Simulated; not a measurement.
# Dielectric response of Li2Se (110) films, part 4 of 4

Aim: the electronic and static ε of antifluorite Li2Se (110) from films of several thicknesses in a field.

Plane-wave DFT, PBEsol, built-in PAW.

So far. Step 18 (Relaxing in the field, 27 atoms, units 9, field -0.05 …): The dipole is -0.123 e·Å, and the gap on the mesh 2.949 eV.

### Step 19. Response with the atoms relaxed, 27 atoms, units 9

This step: plane-wave DFT, PBEsol, built-in PAW; response to a field along the normal, atoms relaxed.

This step gave:

```
equivalent conductor thickness p/(ε₀AE) : 17.45 Å
inner field over outer field            : 0.1274
local ε in the middle                   : 7.847
```

Local field over the applied field, running mean. From the potentials at -0.05 and 0.05 V/Å; running mean over 2.121 Å, taken twice. Table of local field over applied field by z:

| z (Å) | local field over applied field |
| --- | --- |
| 5.0 | 0.991 |
| 7.5 | 0.606 |
| 10.0 | 0.0740 |
| 12.5 | 0.147 |
| 15.0 | 0.129 |
| 17.5 | 0.123 |
| 20.0 | 0.128 |
| 22.5 | 0.148 |
| 25.0 | 0.0750 |
| 27.5 | 0.617 |
| 30.0 | 0.992 |

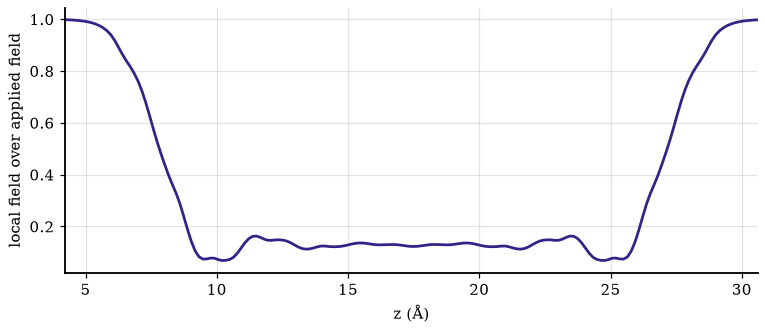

Local field over applied field against z.

The induced dipole is that of a conductor 17.45 Å thick.

### Step 20. Electronic ε from the series

This step: plane-wave DFT, PBEsol, built-in PAW; permittivity from the thickness series, atoms held.

Each added layer adds t(1 − 1/ε) to the dipole term, so the slope against thickness gives ε without a choice of where the film ends.

Numbers from this step:

```
slope                : 0.7713
intercept of the fit : 2.422 Å
ε of the interior    : 4.373
```

Equivalent conductor thickness against distance between the outer atoms:

| distance between the outer atoms (Å) | equivalent conductor thickness (Å) |
| --- | --- |
| 6.19 | 7.2 |
| 10.40 | 10.4 |
| 16.68 | 15.3 |

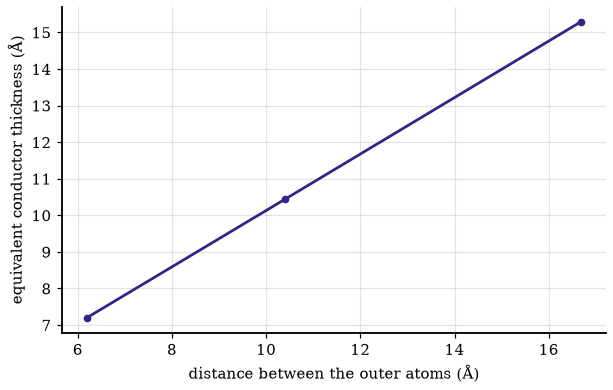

Equivalent conductor thickness against distance between the outer atoms.

By hand, from the thinnest and the thickest film: slope = (15.293 − 7.200) / (16.685 − 6.193) = 0.771, so ε = 1/(1 − 0.771) = 4.37.

### Step 21. Static ε from the series

This step: plane-wave DFT, PBEsol, built-in PAW; permittivity from the thickness series, atoms relaxed.

The same fit for the relaxed films. The nearer its slope lies to 1, the more ε hangs on small errors.

This step gave:

```yaml
slope: 0.8742
intercept_of_the_fit: 2.860 Å
eps_of_the_interior: 7.948
```

Equivalent conductor thickness against distance between the outer atoms:

| distance between the outer atoms (Å) | equivalent conductor thickness (Å) |
| --- | --- |
| 6.19 | 8.27 |
| 16.69 | 17.4 |

By hand, from the thinnest and the thickest film: slope = (17.447 − 8.274) / (16.687 − 6.193) = 0.874, so ε = 1/(1 − 0.874) = 7.94. One nm of such a film has the capacitance of 3.9/7.94 = 0.49 nm of SiO₂ (its equivalent oxide thickness).

### Step 22. The same run with other settings: crystal.symmetry = {"detect": false}

This step: plane-wave DFT, PBEsol, built-in PAW.

System of this step: Li2Se (110), 4 units. The cell holds 12 atoms: 4 Se and 8 Li. Cell: a = 4.243 Å, b = 6.000 Å, c = 24.364 Å, α = 90.0°, β = 90.0°, γ = 90.0°. It derives from Li2Se (antifluorite Li2Se). Vacuum lies along c.

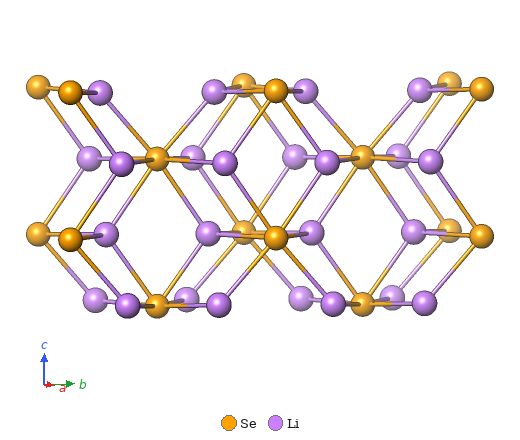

The cell of this step (selenium orange, lithium purple). 1×2×1 cells are drawn. Some periodic images of atoms are drawn too.

A run with a changed input: it repeats the earlier run at 0.05 V/Å, 4 units with crystal.symmetry to detect: false.

input.yaml reads:

```yaml
crystal:
  lattice:
    - [4.24264069, 0.0, 0.0]
    - [0.0, 6.0, 0.0]
    - [0.0, 0.0, 24.3639610307]
  atoms:
    - { symbol: Se, position: [0.5, 0.5, 0.3729044507] }
    - { symbol: Li, position: [0.0, 0.7220523134, 0.3769613437] }
    - { symbol: Li, position: [0.0, 0.2779476866, 0.3769613437] }
    - { symbol: Se, position: [0.0, 0.0, 0.4548410481] }
    - { symbol: Li, position: [0.5, 0.2517169842, 0.457243368] }
    - { symbol: Li, position: [0.5, 0.7482830158, 0.457243368] }
    - { symbol: Se, position: [0.5, 0.5, 0.5451589513] }
    - { symbol: Li, position: [0.0, 0.7517169832, 0.5427566332] }
    - { symbol: Li, position: [0.0, 0.2482830168, 0.5427566332] }
    - { symbol: Se, position: [0.0, 0.0, 0.6270955509] }
    - { symbol: Li, position: [0.5, 0.2220523101, 0.6230386545] }
    - { symbol: Li, position: [0.5, 0.7779476899, 0.6230386545] }
  symmetry: { detect: false }
kpoints:
  mp_grid: { grid: [6, 6, 1] }
hamiltonian:
  xc: pbesol
scf:
  occupations: { method: fixed }
  convergence: { dr2_threshold: 1.0e-10 }
efield:
  axis: 3
  dipole_correction: true
  ramp_position: 0.97
  ramp_width: 0.06
  amplitude: 0.05
output:
  write_potential: true
  write_density: true
  volumetric_format: npy
```

Launch:

```bash
$ dft run input.yaml --threads 4 --pin off --max-ram 12288MiB --backend cpu --events-out ev --progress --plain --runs-dir out
```

Numbers of over 12 decimals in the logs are rounded to 6 here.

Log:

```text
[...]
Crystal: 12 atoms, lattice volume = 620.205 Å³
Basis set: ecut = 420 eV, 12083 PW (Γ)
Bands: 56, of which v1, the nominal top of the filled ones, is band 44 counted from 1 (43 counted from 0)
Symmetry: 1 space group operations
k-points: 20 of 36 (time reversal used)
[...]
SCF iter   1: F=—  HF=-23336.761943 eV  |F-HF|=—  |Δ(HF+E_count)|=         —  Δρ=1.80e-2  dr2=6.80e0  ethr=3.10e-3  p=0.063 e·Å  D=1.84e-2 V/Å  ΔV_dip=-0.45 eV  dr2_dipole=3.91e-4  V_vac-E_F(+/−)=9.70/9.04 eV  ⟨swp⟩=5.7  Hψ=3778  notcnv=0  defer=194
[...]
SCF iter  13: F=-23334.373517 eV  HF=-23334.373517 eV  |F-HF|=1.09e-11  |Δ(HF+E_count)|=  3.17e-10  Δρ=2.88e-8  dr2=5.73e-12  ethr=1.00e-12  p=0.051 e·Å  D=1.48e-2 V/Å  ΔV_dip=-0.36 eV  dr2_dipole=1.65e-17  V_vac-E_F(+/−)=5.63/4.88 eV  ⟨swp⟩=2.5  Hψ=2104  notcnv=0
[...]
SCF 1 converged in 13 iterations: F = -23334.373517 eV  dr2 = 5.73e-12
[...]
SCF converged after 13 iterations
[...]
Free energy (F): -23334.373517 eV
[...]
Internal energy: -23334.373517 eV  (E = F + TS)
E sigma→0 (E₀):  -23334.373517 eV
Fermi energy:    -2.259961 eV
Dipole field:    D = 0.014777 V/Å  (p = 0.050649 e·Å, saw-weighted, corrected)
Work function:   not extracted (applied field tilts the vacuum); planar V_es + V_field profile in the machine report
[...]
--- Band table (eV; the first three rows and the last of 20) ---
  k-point 0: bands = [... 40 lower, -2.6625, -2.4876, -2.3142, -2.2600, 0.8977, 1.1298, 1.6840, 2.3551, ... 8 higher]
  k-point 1: bands = [... 40 lower, -2.5267, -2.4689, -2.4154, -2.3710, 1.1634, 1.2377, 1.7718, 2.3438, ... 8 higher]
  k-point 2: bands = [... 40 lower, -2.6669, -2.6169, -2.5277, -2.4017, 1.5183, 1.6480, 2.0690, 2.3750, ... 8 higher]
  k-point 19: bands = [... 40 lower, -2.8148, -2.7761, -2.5293, -2.4682, 2.5076, 2.5961, 2.7533, 2.8110, ... 8 higher]
```

Elapsed: 27 s, on 4 threads of Arm Neoverse V1, shared host; peak memory 1.5 GiB.

This step gave:

| Quantity | Value |
| --- | --- |
| gap on the k-mesh | 3.158 eV |
| dipole along the normal | 0.05065 e·Å |

| quantity | this run | earlier run | difference |
| --- | --- | --- | --- |
| dipole along the normal (e·Å) | 0.05065 | 0.05065 | -4.2e-9 |
| gap on the k-mesh (eV) | 3.158 | 3.158 | 6.4e-9 |

Nothing in the table moves by 0.01 in its unit (for the dipole 0.5 % and 5e-5 e·Å).

### Step 23. Varying the input

Another changed input: it repeats the earlier run at 0.05 V/Å, 4 units with scf.occupations.method from fixed to gaussian, scf.occupations.width to 0.01 and scf.eigensolver.kind to davidson.

input.yaml: that of step 22 with these lines changed.

```diff
@@ -18,3 +18,2 @@
     - { symbol: Li, position: [0.5, 0.7779476899, 0.6230386545] }
-  symmetry: { detect: false }
 kpoints:
@@ -24,4 +23,5 @@
 scf:
-  occupations: { method: fixed }
+  occupations: { method: gaussian, width: 0.01 }
   convergence: { dr2_threshold: 1.0e-10 }
+  eigensolver: { kind: davidson }
 efield:
```

Log:

```text
[...]
Crystal: 12 atoms, lattice volume = 620.205 Å³
Basis set: ecut = 420 eV, 12083 PW (Γ)
Bands: 56, of which v1, the nominal top of the filled ones, is band 44 counted from 1 (43 counted from 0)
Symmetry: 4 space group operations
k-points: 16 of 36
[...]
SCF iter  13: F=-23334.373517 eV  HF=-23334.373517 eV  |F-HF|=1.09e-11  |Δ(HF+E_count)|=  1.38e-10  Δρ=4.77e-8  dr2=1.76e-11  ethr=1.10e-12 (applied; sched 1.00e-12)  p=0.051 e·Å  D=1.48e-2 V/Å  ΔV_dip=-0.36 eV  dr2_dipole=1.05e-13  V_vac-E_F(+/−)=4.05/3.30 eV  ⟨swp⟩=2.8  Hψ=1617  notcnv=0
SCF 1 converged in 13 iterations: F = -23334.373517 eV  dr2 = 1.76e-11
[...]
SCF converged after 13 iterations
Free energy (F): -23334.373517 eV
[...]
Internal energy: -23334.373517 eV  (E = F + TS)
E sigma→0 (E₀):  -23334.373517 eV
Fermi energy:    -0.681123 eV
Dipole field:    D = 0.014777 V/Å  (p = 0.050648 e·Å, saw-weighted, corrected)
Work function:   not extracted (applied field tilts the vacuum); planar V_es + V_field profile in the machine report
[...]
--- Band table (eV; the first three rows and the last of 16) ---
  k-point 0: bands = [... 40 lower, -2.6625, -2.4876, -2.3142, -2.2600, 0.8977, 1.1298, 1.6840, 2.3551, ... 8 higher]
  k-point 1: bands = [... 40 lower, -2.5267, -2.4689, -2.4154, -2.3710, 1.1634, 1.2377, 1.7718, 2.3438, ... 8 higher]
  k-point 2: bands = [... 40 lower, -2.6669, -2.6169, -2.5277, -2.4017, 1.5183, 1.6480, 2.0690, 2.3750, ... 8 higher]
  k-point 15: bands = [... 40 lower, -2.8148, -2.7761, -2.5293, -2.4682, 2.5076, 2.5961, 2.7533, 2.8110, ... 8 higher]
```

Wall time 27 s (4 threads); peak memory 1.3 GiB.

| quantity | this run | earlier run | difference |
| --- | --- | --- | --- |
| dipole along the normal (e·Å) | 0.05065 | 0.05065 | -6.7e-7 |
| gap on the k-mesh (eV) | 3.158 | 3.158 | -7.7e-8 |

Nothing in the table moves by 0.01 in its unit (for the dipole 0.5 % and 5e-5 e·Å).

### Step 24. Outcome

- electronic ε from the thickness series: 4.37
- static ε from the thickness series: 7.95
- local electronic ε, middle of 9 units: 4.39

**Reading.** The films give an electronic ε of 4.37 and a static ε of 7.95. The slope of the series and the field inside the thickest film give 4.37 and 4.39, in agreement. Ions raise ε from 4.37 to 7.95. The static value rests on two thicknesses alone. The in-plane lattice constants are held at typed bulk values. Semilocal functionals tend to overestimate the electronic ε a little.

[Logs are printed without paths, hosts, clocks, repeated set-up lines and the standing remarks that a program may print on its own settings, such as how far it seeks lower states.]

[Hosts, paths, dates, database ids (printed as entryN), source tags and the programs' standing remarks are cut or masked in the printed files.]

[Maps of the electrostatic potential energy from the program leave out the sawtooth potential of an applied field or a dipole correction, so their vacuum need not be flat; planar profiles and work functions include it.]
